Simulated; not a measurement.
# C₂H₄F: molecular dynamics (part 1 of 2)

System: C₂H₄F, multiplicity 2, SMILES C[CH]F.
Method: PBE0/STO-3G, UKS, dispersion D3(BJ)-ATM.

The geometry: force field. Figures and captions count atoms from 1; the log counts them from 0 in places.

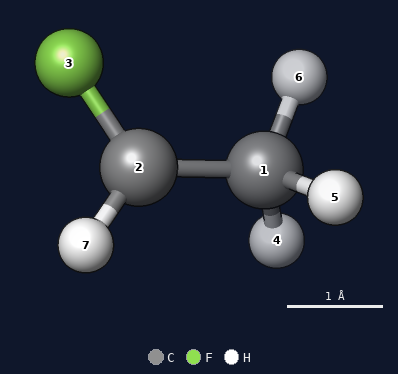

Figure 1. The input geometry (ball-and-stick view, seen at a tilt; atoms are numbered from 1 in the order of the input). Bond lengths as drawn: C–C 1.41 Å, C–F 1.32 Å and C–H 1.06 to 1.13 Å.

### Results in brief

```csv
quantity,value
outcome,finished
mean temperature over the second half,538 K
trajectory,"30 steps, 7.5 fs"
ensemble,nvt_nose_hoover
temperature in the input,100 K
time step,0.25 fs
potential energy (last step),−175.826806 hartree
SCF energy (last step),−175.824433 hartree
dispersion energy (last step),−0.002372 hartree
basis functions (last step),19
largest force (last step),3.266 eV/Å
⟨S²⟩ (last step),0.754
SCF solution under orbital rotations (last step),stable
dipole moment (last step),0.60 D
hardware,"1 thread of AMD EPYC (Zen 3), 128 GiB of memory available, shared host"
wall time,33 s
peak memory,0.12 GiB
```

### Notes

So short a trajectory is not equilibrated. The temperature stays far from the 100 K of the thermostat over the second half: the run isn't equilibrated.

### Input file
```yaml
basis:
  gaussian:
    orbitals: STO-3G
crystal:
  periodic: [false, false, false]
  atoms:
    - {symbol: C, position_ang: [-0.507700, 0.301500, -0.115800]}
    - {symbol: C, position_ang: [0.673500, -0.441400, 0.064600]}
    - {symbol: F, position_ang: [1.071700, -0.814600, 1.270100]}
    - {symbol: H, position_ang: [-1.188400, -0.194600, -0.757300]}
    - {symbol: H, position_ang: [-0.325500, 1.290500, -0.633500]}
    - {symbol: H, position_ang: [-1.033400, 0.570800, 0.832500]}
    - {symbol: H, position_ang: [1.371200, -0.780200, -0.706400]}
md:
  timestep: 0.25 fs
  n_steps: 30
  ensemble: nvt_nose_hoover
  temperature: 100
  initial_velocities: maxwell_boltzmann
  seed: 900
  masses: [{species: H, mass: 2.014102}]
hamiltonian:
  xc: pbe0
  dispersion: d3bjatm
magnetization:
  spin_polarized: true
  initial_magnetization: 1
```

Command:
```bash
dft run input.yaml --threads 1 --pin off --max-ram 2610MiB --events-out events.jsonl --progress --plain --runs-dir runs
```

### What the program printed
```
Functional definition: PBE0
  name "PBE0"
  parameter a = 0.25
  parameter kappa = 0.804
  parameter beta = 0.06672455060314922
  exchange = (1 - a)*pbe_x(kappa = kappa, mu = beta*pi^2/3) + a*exact_x
  correlation = pbe_c(beta = beta)
285 factors; integrals over basis functions are off by at most 9.8e-6 eV
mean field evaluation 1: about -4784.0040 eV, gradient 4.4e0 eV
mean field evaluation 2: about -4784.1382 eV, gradient 2.4e0 eV
mean field evaluation 4: about -4784.1765 eV, gradient 1.6e-1 eV
mean field evaluation 8: about -4784.1544 eV, gradient 3.9e-3 eV
mean field -4784.15439393 eV, -175.8144311605 hartree, gradient 3.7e-5 eV, S^2 0.753180; 0 other end points of the search recorded, 0 dependent functions left out
the calculation of the forces begins
reference -4784.15440659 eV, -175.8144316258 hartree; 13, 12 occupied and 6, 7 virtual orbitals, 285 factors
md step     0: t =     0.00 fs  T =   100.0 K  F+E_penalty+E_count = -4784.21945360 eV  E_kin = 0.064630 eV  conserved = -4784.15482360 eV  (22 SCF iters)
these checks for a lower state are left out or cut short: starts, cluster_reference, orbital_swaps, neighbouring_geometries, increment
285 factors; integrals over basis functions are off by at most 9.8e-6 eV
mean field evaluation 16: about -4784.1627 eV, gradient 5.1e-5 eV
mean field -4784.16273779 eV, -175.8147377920 hartree, gradient 2.4e-5 eV, S^2 0.753203; 0 other end points of the search recorded, 0 dependent functions left out
the calculation of the forces begins
reference -4784.16275046 eV, -175.8147382574 hartree; 13, 12 occupied and 6, 7 virtual orbitals, 285 factors
md step     1: t =     0.25 fs  T =   112.9 K  F+E_penalty+E_count = -4784.22777978 eV  E_kin = 0.072943 eV  conserved = -4784.15483691 eV  (21 SCF iters)
[... from here on the SCF iterations and repeated set-up lines of each step are left out, up to the last step ...]
md step     2: t =     0.50 fs  T =   130.8 K  F+E_penalty+E_count = -4784.23936820 eV  E_kin = 0.084511 eV  conserved = -4784.15485701 eV  (21 SCF iters)
md step     3: t =     0.75 fs  T =   153.2 K  F+E_penalty+E_count = -4784.25389461 eV  E_kin = 0.099011 eV  conserved = -4784.15488256 eV  (21 SCF iters)
md step     4: t =     1.00 fs  T =   179.5 K  F+E_penalty+E_count = -4784.27094623 eV  E_kin = 0.116032 eV  conserved = -4784.15491209 eV  (20 SCF iters)
md step     5: t =     1.25 fs  T =   209.0 K  F+E_penalty+E_count = -4784.29004487 eV  E_kin = 0.135096 eV  conserved = -4784.15494412 eV  (21 SCF iters)
md step     6: t =     1.50 fs  T =   240.9 K  F+E_penalty+E_count = -4784.31067045 eV  E_kin = 0.155683 eV  conserved = -4784.15497725 eV  (21 SCF iters)
md step     7: t =     1.75 fs  T =   274.3 K  F+E_penalty+E_count = -4784.33228321 eV  E_kin = 0.177254 eV  conserved = -4784.15501023 eV  (21 SCF iters)
md step     8: t =     2.00 fs  T =   308.3 K  F+E_penalty+E_count = -4784.35434394 eV  E_kin = 0.199268 eV  conserved = -4784.15504199 eV  (21 SCF iters)
md step     9: t =     2.25 fs  T =   342.3 K  F+E_penalty+E_count = -4784.37633145 eV  E_kin = 0.221205 eV  conserved = -4784.15507163 eV  (21 SCF iters)
md step    10: t =     2.50 fs  T =   375.3 K  F+E_penalty+E_count = -4784.39775744 eV  E_kin = 0.242573 eV  conserved = -4784.15509841 eV  (21 SCF iters)
md step    11: t =     2.75 fs  T =   406.8 K  F+E_penalty+E_count = -4784.41817878 eV  E_kin = 0.262929 eV  conserved = -4784.15512171 eV  (21 SCF iters)
md step    12: t =     3.00 fs  T =   436.1 K  F+E_penalty+E_count = -4784.43720767 eV  E_kin = 0.281883 eV  conserved = -4784.15514106 eV  (21 SCF iters)
md step    13: t =     3.25 fs  T =   462.8 K  F+E_penalty+E_count = -4784.45451983 eV  E_kin = 0.299108 eV  conserved = -4784.15515605 eV  (21 SCF iters)
md step    14: t =     3.50 fs  T =   486.4 K  F+E_penalty+E_count = -4784.46986102 eV  E_kin = 0.314350 eV  conserved = -4784.15516639 eV  (20 SCF iters)
md step    15: t =     3.75 fs  T =   506.6 K  F+E_penalty+E_count = -4784.48305171 eV  E_kin = 0.327426 eV  conserved = -4784.15517190 eV  (21 SCF iters)
md step    16: t =     4.00 fs  T =   523.3 K  F+E_penalty+E_count = -4784.49398998 eV  E_kin = 0.338233 eV  conserved = -4784.15517252 eV  (21 SCF iters)
md step    17: t =     4.25 fs  T =   536.5 K  F+E_penalty+E_count = -4784.50265213 eV  E_kin = 0.346747 eV  conserved = -4784.15516838 eV  (21 SCF iters)
md step    18: t =     4.50 fs  T =   546.2 K  F+E_penalty+E_count = -4784.50909060 eV  E_kin = 0.353020 eV  conserved = -4784.15515962 eV  (21 SCF iters)
md step    19: t =     4.75 fs  T =   552.6 K  F+E_penalty+E_count = -4784.51342955 eV  E_kin = 0.357175 eV  conserved = -4784.15514701 eV  (21 SCF iters)
md step    20: t =     5.00 fs  T =   556.1 K  F+E_penalty+E_count = -4784.51585591 eV  E_kin = 0.359398 eV  conserved = -4784.15513112 eV  (23 SCF iters)
md step    21: t =     5.25 fs  T =   556.9 K  F+E_penalty+E_count = -4784.51660803 eV  E_kin = 0.359928 eV  conserved = -4784.15511252 eV  (21 SCF iters)
md step    22: t =     5.50 fs  T =   555.5 K  F+E_penalty+E_count = -4784.51596190 eV  E_kin = 0.359041 eV  conserved = -4784.15509274 eV  (21 SCF iters)
md step    23: t =     5.75 fs  T =   552.4 K  F+E_penalty+E_count = -4784.51421268 eV  E_kin = 0.357032 eV  conserved = -4784.15507320 eV  (21 SCF iters)
md step    24: t =     6.00 fs  T =   548.0 K  F+E_penalty+E_count = -4784.51165514 eV  E_kin = 0.354194 eV  conserved = -4784.15505486 eV  (21 SCF iters)
md step    25: t =     6.25 fs  T =   542.8 K  F+E_penalty+E_count = -4784.50856450 eV  E_kin = 0.350804 eV  conserved = -4784.15503906 eV  (21 SCF iters)
md step    26: t =     6.50 fs  T =   537.1 K  F+E_penalty+E_count = -4784.50517633 eV  E_kin = 0.347096 eV  conserved = -4784.15502689 eV  (21 SCF iters)
md step    27: t =     6.75 fs  T =   531.1 K  F+E_penalty+E_count = -4784.50166925 eV  E_kin = 0.343250 eV  conserved = -4784.15501927 eV  (21 SCF iters)
md step    28: t =     7.00 fs  T =   525.1 K  F+E_penalty+E_count = -4784.49815103 eV  E_kin = 0.339373 eV  conserved = -4784.15501680 eV  (21 SCF iters)
md step    29: t =     7.25 fs  T =   519.1 K  F+E_penalty+E_count = -4784.49464973 eV  E_kin = 0.335493 eV  conserved = -4784.15501982 eV  (21 SCF iters)
these checks for a lower state are left out or cut short: starts, cluster_reference, orbital_swaps, neighbouring_geometries, increment
285 factors; integrals over basis functions are off by at most 8.2e-6 eV
mean field -4784.42655550 eV, -175.8244329137 hartree, gradient 1.9e-5 eV, S^2 0.753884; 0 other end points of the search recorded, 0 dependent functions left out
the calculation of the forces begins
reference -4784.42656821 eV, -175.8244333808 hartree; 13, 12 occupied and 6, 7 virtual orbitals, 285 factors
285 factors; integrals over basis functions are off by at most 8.2e-6 eV
mean field -4784.42655550 eV, -175.8244329137 hartree, gradient 1.9e-5 eV, S^2 0.753884; 1 other end points of the search recorded, 0 dependent functions left out
the calculation of the forces begins
reference -4784.42656821 eV, -175.8244333808 hartree; 13, 12 occupied and 6, 7 virtual orbitals, 285 factors
md step    30: t =     7.50 fs  T =   513.0 K  F+E_penalty+E_count = -4784.49111019 eV  E_kin = 0.331557 eV  conserved = -4784.15502789 eV  (23 SCF iters)
```

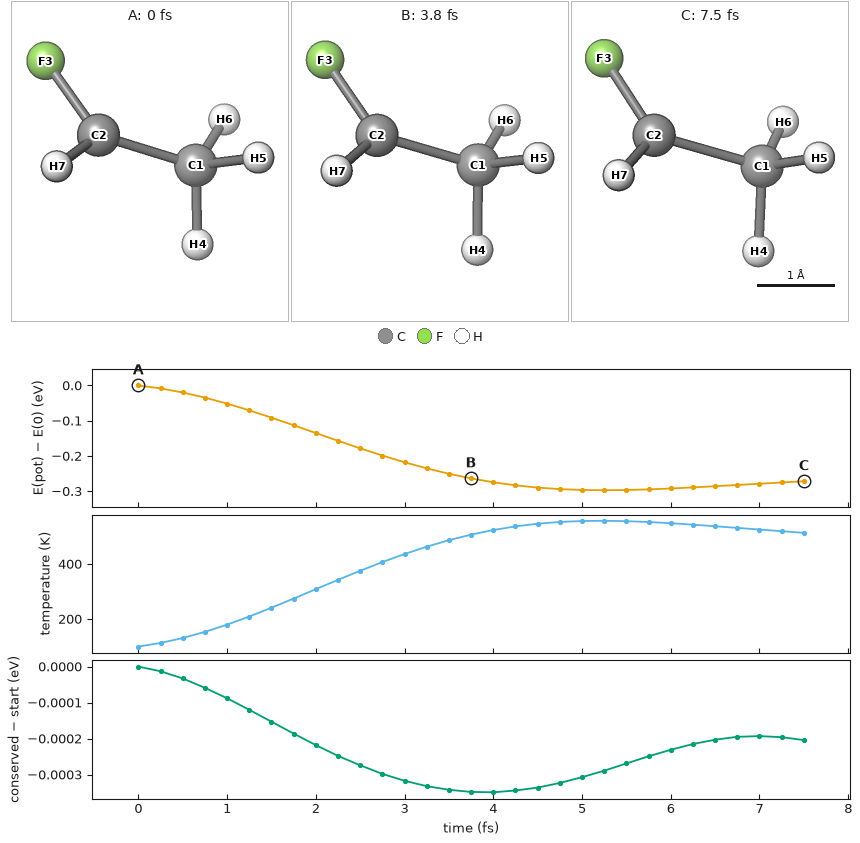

Figure 2. Frames of the molecular dynamics (ball-and-stick, seen at a tilt) above the curves, on which the letters mark them. The trajectory kept here has 31 frames over 7.5 fs. The temperature starts at 100 K, ranges from 100 to 557 K and averages 538 K over the second half. The potential energy ends 0.272 eV below its first value. The conserved quantity stays within 0.00035 eV. After an unweighted best fit of the last frame on the first, the root-mean-square displacement is 0.07 Å.

```
Total energy: -4784.49112290 eV, -175.8268057219 hartree
Atom 0 at    -0.565378     0.362282    -0.127898 Å, force     0.625520    -2.800599    -1.559703 eV/Å
Atom 1 at     0.738399    -0.472883     0.040606 Å, force    -1.442246     1.023861     0.792273 eV/Å
Atom 2 at     1.082267    -0.824576     1.310879 Å, force     0.261910    -0.132901    -0.497459 eV/Å
Atom 3 at    -1.254183    -0.231322    -0.811859 Å, force     0.521747     0.906253     0.914795 eV/Å
Atom 4 at    -0.346933     1.292180    -0.619742 Å, force     0.095573     1.087290    -0.420211 eV/Å
Atom 5 at    -1.049627     0.538077     0.819130 Å, force    -0.327442     0.109524     0.720902 eV/Å
Atom 6 at     1.331899    -0.793057    -0.821660 Å, force     0.264938    -0.193428     0.049404 eV/Å
Dipole moment:    -0.047832     0.034169    -0.110985 e Å
```

### Trajectory as extended XYZ (Å, eV, eV/Å), 31 frames, from step=0 to step=30
```
7
Properties=species:S:1:pos:R:3:forces:R:3 step=0 time_fs=0.0 energy=-4784.21945 temperature=100.0
C    -0.5077    0.3015   -0.1158   -2.6377   4.5628  -0.0986
C     0.6735   -0.4414    0.0646    3.5170  -2.0264  -0.4575
F     1.0717   -0.8146    1.2701    0.5068  -0.5362   2.3890
H    -1.1884   -0.1946   -0.7573   -1.5875  -0.9712  -1.0466
H    -0.3255    1.2905   -0.6335   -0.0381  -0.7106   0.4464
H    -1.0334    0.5708    0.8325    0.4670  -0.5200  -0.5164
H     1.3712   -0.7802   -0.7064   -0.2275   0.2017  -0.7163
7
Properties=species:S:1:pos:R:3:forces:R:3 step=1 time_fs=0.2 energy=-4784.22778 temperature=112.9
C    -0.5078    0.3020   -0.1155   -2.7335   4.5191  -0.1444
C     0.6738   -0.4414    0.0640    3.5750  -2.0562  -0.4561
F     1.0719   -0.8148    1.2708    0.4927  -0.5179   2.3055
H    -1.1888   -0.1959   -0.7597   -1.5089  -0.9086  -0.9647
H    -0.3263    1.2914   -0.6340   -0.0366  -0.7270   0.4596
H    -1.0357    0.5716    0.8337    0.5047  -0.5414  -0.5736
H     1.3718   -0.7818   -0.7098   -0.2933   0.2320  -0.6263
7
Properties=species:S:1:pos:R:3:forces:R:3 step=2 time_fs=0.5 energy=-4784.23937 temperature=130.8
C    -0.5080    0.3026   -0.1151   -2.8222   4.4336  -0.2082
C     0.6743   -0.4415    0.0634    3.6083  -2.0716  -0.4544
F     1.0721   -0.8149    1.2716    0.4790  -0.4999   2.2193
H    -1.1897   -0.1974   -0.7624   -1.4123  -0.8323  -0.8658
H    -0.3272    1.2921   -0.6343   -0.0342  -0.7316   0.4666
H    -1.0378    0.5723    0.8348    0.5353  -0.5581  -0.6195
H     1.3723   -0.7834   -0.7134   -0.3540   0.2599  -0.5381
7
Properties=species:S:1:pos:R:3:forces:R:3 step=3 time_fs=0.8 energy=-4784.25389 temperature=153.2
C    -0.5083    0.3035   -0.1148   -2.9011   4.3079  -0.2877
C     0.6749   -0.4417    0.0627    3.6164  -2.0722  -0.4517
F     1.0723   -0.8151    1.2724    0.4659  -0.4824   2.1309
H    -1.1910   -0.1992   -0.7653   -1.3002  -0.7440  -0.7523
H    -0.3280    1.2926   -0.6345   -0.0309  -0.7246   0.4674
H    -1.0397    0.5728    0.8357    0.5586  -0.5698  -0.6539
H     1.3727   -0.7849   -0.7171   -0.4088   0.2851  -0.4528
7
Properties=species:S:1:pos:R:3:forces:R:3 step=4 time_fs=1.0 energy=-4784.27095 temperature=179.5
C    -0.5088    0.3047   -0.1145   -2.9675   4.1444  -0.3804
C     0.6757   -0.4421    0.0620    3.5990  -2.0578  -0.4476
F     1.0725   -0.8153    1.2734    0.4533  -0.4654   2.0405
H    -1.1927   -0.2011   -0.7685   -1.1756  -0.6456  -0.6268
H    -0.3289    1.2928   -0.6345   -0.0267  -0.7060   0.4620
H    -1.0415    0.5731    0.8364    0.5746  -0.5767  -0.6769
H     1.3730   -0.7863   -0.7210   -0.4571   0.3072  -0.3709
7
Properties=species:S:1:pos:R:3:forces:R:3 step=5 time_fs=1.2 energy=-4784.29004 temperature=209.0
C    -0.5095    0.3060   -0.1143   -3.0189   3.9455  -0.4837
C     0.6768   -0.4425    0.0613    3.5561  -2.0285  -0.4415
F     1.0727   -0.8156    1.2743    0.4412  -0.4489   1.9483
H    -1.1947   -0.2033   -0.7718   -1.0414  -0.5391  -0.4921
H    -0.3298    1.2929   -0.6344   -0.0217  -0.6760   0.4505
H    -1.0431    0.5733    0.8369    0.5833  -0.5788  -0.6884
H     1.3731   -0.7876   -0.7250   -0.4986   0.3259  -0.2932
7
Properties=species:S:1:pos:R:3:forces:R:3 step=6 time_fs=1.5 energy=-4784.31067 temperature=240.9
C    -0.5103    0.3075   -0.1140   -3.0532   3.7140  -0.5948
C     0.6780   -0.4430    0.0606    3.4882  -1.9845  -0.4331
F     1.0729   -0.8158    1.2754    0.4297  -0.4330   1.8546
H    -1.1970   -0.2057   -0.7753   -0.9006  -0.4265  -0.3509
H    -0.3307    1.2927   -0.6342   -0.0159  -0.6349   0.4329
H    -1.0445    0.5733    0.8372    0.5847  -0.5760  -0.6885
H     1.3731   -0.7888   -0.7291   -0.5328   0.3410  -0.2201
7
Properties=species:S:1:pos:R:3:forces:R:3 step=7 time_fs=1.8 energy=-4784.33228 temperature=274.3
C    -0.5112    0.3092   -0.1138   -3.0688   3.4529  -0.7112
C     0.6793   -0.4437    0.0599    3.3961  -1.9262  -0.4218
F     1.0732   -0.8160    1.2765    0.4188  -0.4176   1.7596
H    -1.1996   -0.2082   -0.7789   -0.7561  -0.3098  -0.2061
H    -0.3315    1.2924   -0.6339   -0.0093  -0.5829   0.4093
H    -1.0458    0.5731    0.8372    0.5788  -0.5687  -0.6776
H     1.3729   -0.7899   -0.7332   -0.5595   0.3524  -0.1523
```
